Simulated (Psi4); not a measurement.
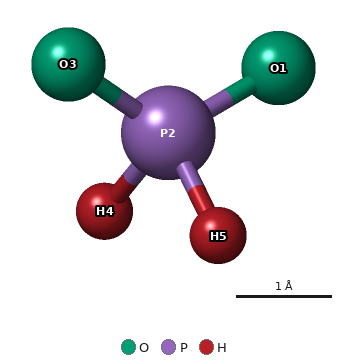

**Figure 1.** The structure as given in the input (ball-and-stick view, seen at a tilt; atoms are numbered from 1 in the order of the input).

# Run report: PH₂O₂ (charge −1), frequency calculation

The run: frequency calculation of PH₂O₂, charge −1, SMILES O=[PH2][O-]. Method and program: wB97X-D/6-31G*, RKS (Psi4 1.11).

The geometry was optimised with wB97X-D/6-31G*.

**Input (run.py)**
```python
import numpy as np
from ase.calculators.psi4 import Psi4
from ase import Atoms
from ase.vibrations import Vibrations

a = Atoms(['O', 'P', 'O', 'H', 'H'], positions=[
    [-0.616347, 0.462251, 1.352334],
    [0.031651, -0.039010, 0.088668],
    [1.118323, -1.081031, 0.054617],
    [-1.017616, -0.453065, -0.821455],
    [0.485266, 1.109291, -0.670523],
])
calc = Psi4(atoms=a, method='wb97x-d', basis='6-31G*', memory='1600MB', num_threads=1, charge=-1, multiplicity=1, label='calc')
a.calc = calc

vib = Vibrations(a, delta=0.01)
vib.run()
vib.summary()
```

Run on 1 thread of Intel Xeon (Granite Rapids), 64 GiB of memory available, shared host.

Command:
```bash
python run.py
```

**Output**
```
gradient() will perform analytic gradient computation.

   => Loading Basis Set <=

    Name: 6-31G*
    Role: ORBITAL
    Keyword: BASIS

   => WB97X-D: Empirical Dispersion <=

    Chai and Head-Gordon Dispersion Correction

        s6 =       1.000000

         ---------------------------------------------------------
                                   SCF
                              RKS Reference
                        1 Threads,   1525 MiB Core
         ---------------------------------------------------------

  ==> Geometry <==

    Molecular point group: c1
    Full point group: C1

    Geometry (in Angstrom), charge = -1, multiplicity = 1:

       Center              X                  Y                   Z               Mass
    ------------   -----------------  -----------------  -----------------  -----------------
         O           -0.746740922373     0.622983235788     0.986726959257    15.994914619570
         P           -0.098742922373     0.121722235788    -0.276939040743    30.973761998420
         O            0.987929077627    -0.920298764212    -0.310990040743    15.994914619570
         H           -1.148009922373    -0.292332764212    -1.187062040743     1.007825032230
         H            0.354872077627     1.270023235788    -1.026130040743     1.007825032230

  Running in c1 symmetry.

  Rotational constants: A =      1.23875  B =      0.28591  C =      0.24861 [cm^-1]
  Rotational constants: A =  37136.74356  B =   8571.24163  C =   7453.04439 [MHz]
  Nuclear repulsion =  115.368512201222472

  Charge       = -1
  Multiplicity = 1
  Electrons    = 34
  Nalpha       = 17
  Nbeta        = 17

  ==> Algorithm <==

  SCF Algorithm Type is DF.
  DIIS enabled.
  MOM disabled.
  Fractional occupation disabled.
  Guess Type is SAD.
  Energy threshold   = 1.00e-08
  Density threshold  = 1.00e-08
  Integral threshold = 1.00e-12

  ==> Primary Basis <==

  Basis Set: 6-31G*
    Blend: 6-31G*
    Number of shells: 24
    Number of basis functions: 53
    Number of Cartesian functions: 53
    Spherical Harmonics?: false
    Max angular momentum: 2

  ==> DFT Potential <==

   => LibXC <=

    Version 7.1.2

   => Composite Functional: WB97X-D <=

    wB97X-D Hyb-GGA Exchange-Correlation Functional

    Deriv               =              1
    GGA                 =           TRUE
    Meta                =          FALSE

    Exchange Hybrid     =           TRUE
    MP2 Hybrid          =          FALSE

   => Exchange-Correlation Functionals <=

    1.0000   wB97X-D range-separated functional

   => Exact (HF) Exchange <=

    0.7780            HF,LR [omega = 0.2000]
    0.2220               HF

   => LibXC Density Thresholds  <==

    XC_HYB_GGA_XC_WB97X_D:  1.00E-14

   => Molecular Quadrature <=

    Radial Scheme          =       TREUTLER
    Pruning Scheme         =           NONE
    Nuclear Scheme         =       TREUTLER

    Blocking Scheme        =         OCTREE
    BS radius alpha        =              1
    Pruning alpha          =              1
    Radial Points          =             75
    Spherical Points       =            302
    Total Points           =         108640
    Total Blocks           =            873
    Max Points             =            256
    Max Functions          =             52
    Weights Tolerance      =       1.00E-15

   => Loading Basis Set <=

    Name: (6-31G* AUX)
    Role: JKFIT
    Keyword: DF_BASIS_SCF

  ==> Integral Setup <==

  DFHelper Memory: AOs need 0.023 GiB; user supplied 0.967 GiB.
  SCF_SUBTYPE=INCORE selected. In-core MEM_DF algorithm will be used.
  Using in-core AOs.

  ==> MemDFJK: Density-Fitted J/K Matrices <==

    J tasked:                   Yes
    K tasked:                   Yes
    wK tasked:                  Yes
    Omega:                2.000E-01
    Memory [MiB]:               990
    Algorithm:                 Core
    Schwarz Cutoff:           1E-12
    Mask sparsity (%):       0.2136
    Fitting Condition:        1E-10

   => Auxiliary Basis Set <=

  Basis Set: (6-31G* AUX)
    Blend: CC-PVDZ-JKFIT
    Number of shells: 102
    Number of basis functions: 342
    Number of Cartesian functions: 342
    Spherical Harmonics?: false
    Max angular momentum: 3

  Cached 100.0% of DFT collocation blocks in 0.151 [GiB].

  Minimum eigenvalue in the overlap matrix is 9.6326377795E-03.
  Reciprocal condition number of the overlap matrix is 1.7017262624E-03.
    Using symmetric orthogonalization.

  ==> Pre-Iterations <==

  SCF Guess: Superposition of Atomic Densities via on-the-fly atomic UHF (no occupation information).

   -------------------------
    Irrep   Nso     Nmo
   -------------------------
     A         53      53
   -------------------------
    Total      53      53
   -------------------------

  ==> Iterations <==

                           Total Energy        Delta E     RMS |[F,P]|

   @DF-RKS iter SAD:  -492.44315969681458   -4.92443e+02   0.00000e+00
   @DF-RKS iter   1:  -492.65083411597732   -2.07674e-01   1.74445e-02 DIIS/ADIIS
   @DF-RKS iter   2:  -492.41256936853080    2.38265e-01   2.35045e-02 DIIS/ADIIS
   @DF-RKS iter   3:  -492.99244178576674   -5.79872e-01   1.04709e-03 DIIS/ADIIS
   @DF-RKS iter   4:  -492.99381094097475   -1.36916e-03   3.16898e-04 DIIS/ADIIS
   @DF-RKS iter   5:  -492.99396877480308   -1.57834e-04   5.32077e-05 DIIS
   @DF-RKS iter   6:  -492.99397587068506   -7.09588e-06   9.53881e-06 DIIS
   @DF-RKS iter   7:  -492.99397622785051   -3.57165e-07   5.85856e-06 DIIS
   @DF-RKS iter   8:  -492.99397627072580   -4.28753e-08   3.07111e-06 DIIS
   @DF-RKS iter   9:  -492.99397628451914   -1.37933e-08   3.13699e-07 DIIS
   @DF-RKS iter  10:  -492.99397628493443   -4.15298e-10   5.42628e-08 DIIS
   @DF-RKS iter  11:  -492.99397628494592   -1.14824e-11   7.85804e-09 DIIS
  Energy and wave function converged.

  ==> Post-Iterations <==

   Electrons on quadrature grid:
      Ntotal   =   34.0000094747 ; deviation = 9.475e-06

    Orbital Energies [Eh]
    ---------------------

    Doubly Occupied:

       1A    -77.090376     2A    -18.989312     3A    -18.988916
       4A     -6.507387     5A     -4.656496     6A     -4.655673
       7A     -4.654131     8A     -0.846435     9A     -0.790043
      10A     -0.441851    11A     -0.301060    12A     -0.266143
      13A     -0.232198    14A     -0.146226    15A     -0.136984
      16A     -0.125756    17A     -0.117340

    Virtual:

      18A      0.384067    19A      0.387194    20A      0.407072
      21A      0.427187    22A      0.555518    23A      0.589846
      24A      0.672961    25A      0.746875    26A      0.944217
      27A      0.980912    28A      1.007781    29A      1.081980
      30A      1.152314    31A      1.179647    32A      1.291070
      33A      1.342515    34A      1.388006    35A      1.411242
      36A      1.436815    37A      1.496295    38A      1.534503
      39A      1.575709    40A      1.709979    41A      2.142989
      42A      2.148340    43A      2.176269    44A      2.179913
      45A      2.263231    46A      2.353155    47A      2.429473
      48A      2.576527    49A      3.065774    50A      3.139474
      51A      3.758259    52A      3.987002    53A      4.074587

    Final Occupation by Irrep:
              A
    DOCC [    17 ]
    NA   [    17 ]
    NB   [    17 ]

  @DF-RKS Final Energy:  -492.99397628494592

   => Energetics <=

    Nuclear Repulsion Energy =            115.3685122012224724
    One-Electron Energy =                -918.5145531593611850
    Two-Electron Energy =                 339.8381102300108410
    DFT Exchange-Correlation Energy =     -29.6853314913098565
    Empirical Dispersion Energy =          -0.0007140655082397
    VV10 Nonlocal Energy =                  0.0000000000000000
    Total Energy =                       -492.9939762849459157

Computation Completed

Properties will be evaluated at   0.000000,   0.000000,   0.000000 [a0]

Properties computed using the SCF density matrix

 Multipole Moments:

 ------------------------------------------------------------------------------------
     Multipole            Electronic (a.u.)      Nuclear  (a.u.)        Total (a.u.)
 ------------------------------------------------------------------------------------

 L = 1.  Multiply by 2.5417464519 to convert [e a0] to [Debye]
 Dipole X            :          0.4416071           -0.6515330           -0.2099259
 Dipole Y            :         -0.5381986            0.8031332            0.2649346
 Dipole Z            :          1.2157091           -1.8167493           -0.6010402
 Magnitude           :                                                    0.6895713

 ------------------------------------------------------------------------------------

	total time  =          2 seconds =       0.03 minutes

         ------------------------------------------------------------
                                   SCF GRAD
         ------------------------------------------------------------

  ==> Geometry <==

    Molecular point group: c1
    Full point group: C1

    Geometry (in Angstrom), charge = -1, multiplicity = 1:

       Center              X                  Y                   Z               Mass
    ------------   -----------------  -----------------  -----------------  -----------------
         O           -0.746740922373     0.622983235788     0.986726959257    15.994914619570
         P           -0.098742922373     0.121722235788    -0.276939040743    30.973761998420
         O            0.987929077627    -0.920298764212    -0.310990040743    15.994914619570
         H           -1.148009922373    -0.292332764212    -1.187062040743     1.007825032230
         H            0.354872077627     1.270023235788    -1.026130040743     1.007825032230

  Nuclear repulsion =  115.368512201222487

  ==> Basis Set <==

  Basis Set: 6-31G*
    Blend: 6-31G*
    Number of shells: 24
    Number of basis functions: 53
    Number of Cartesian functions: 53
    Spherical Harmonics?: false
    Max angular momentum: 2

  ==> DFJKGrad: Density-Fitted SCF Gradients <==

    Gradient:                    1
    J tasked:                  Yes
    K tasked:                  Yes
    wK tasked:                 Yes
    Omega:               2.000E-01
    Integrals threads:           1
    Memory [MiB]:             1144
    Schwarz Cutoff:          1E-12
    Fitting Condition:       1E-10

   => Auxiliary Basis Set <=

  Basis Set: (6-31G* AUX)
    Blend: CC-PVDZ-JKFIT
    Number of shells: 102
    Number of basis functions: 342
    Number of Cartesian functions: 342
    Spherical Harmonics?: false
    Max angular momentum: 3

  ==> DFT Potential <==

   => LibXC <=

    Version 7.1.2

   => Composite Functional: WB97X-D <=

    wB97X-D Hyb-GGA Exchange-Correlation Functional

    Deriv               =              1
    GGA                 =           TRUE
    Meta                =          FALSE

    Exchange Hybrid     =           TRUE
    MP2 Hybrid          =          FALSE

   => Exchange-Correlation Functionals <=

    1.0000   wB97X-D range-separated functional

   => Exact (HF) Exchange <=

    0.7780            HF,LR [omega = 0.2000]
    0.2220               HF

   => LibXC Density Thresholds  <==

    XC_HYB_GGA_XC_WB97X_D:  1.00E-14

   => Molecular Quadrature <=

    Radial Scheme          =       TREUTLER
    Pruning Scheme         =           NONE
    Nuclear Scheme         =       TREUTLER

    Blocking Scheme        =         OCTREE
    BS radius alpha        =              1
    Pruning alpha          =              1
    Radial Points          =             75
    Spherical Points       =            302
    Total Points           =         108640
    Total Blocks           =            873
    Max Points             =            256
    Max Functions          =             52
    Weights Tolerance      =       1.00E-15

  -Total Gradient:
     Atom            X                  Y                   Z
    ------   -----------------  -----------------  -----------------
       1        0.000255780464     0.000276622117    -0.000219434969
       2        0.000310356783     0.000863255177    -0.001696586411
       3       -0.000013181774     0.000155414242     0.000167617267
       4       -0.000081304349    -0.000074452746     0.000147994948
       5       -0.000534981037    -0.001113406097     0.001376844213

	total time  =          0 seconds =       0.00 minutes
```

**Standard output**
```
---------------------
  #    meV     cm^-1
---------------------
  0    1.4i     11.4i
  1    0.9i      7.1i
  2    0.7i      5.5i
  3    0.3i      2.3i
  4    0.2i      1.5i
  5    0.6       4.6
  6   58.0     467.9
  7  101.7     820.6
  8  115.7     933.4
  9  133.8    1079.1
 10  143.6    1158.3
 11  148.1    1194.3
 12  165.6    1335.9
 13  267.3    2155.8
 14  278.1    2243.1
---------------------
Zero-point energy: 0.706 eV
```

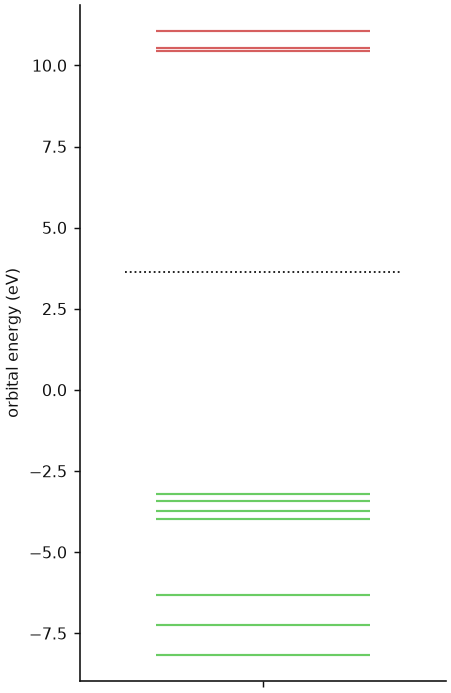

**Figure 2.** Orbital energies near the frontier; the dotted line parts filled from empty levels, and levels within 0.02 eV of each other stand side by side. Highest filled −3.20 eV, lowest empty 10.43 eV, 13.63 eV apart.

**Results in brief**

- outcome: converged
- total energy: −492.993989 hartree
- dispersion energy: −0.000716 hartree
- basis functions: 53
- HOMO: −3.20 eV
- LUMO: 10.43 eV
- wall time: 71 s
- peak memory: 0.82 GiB
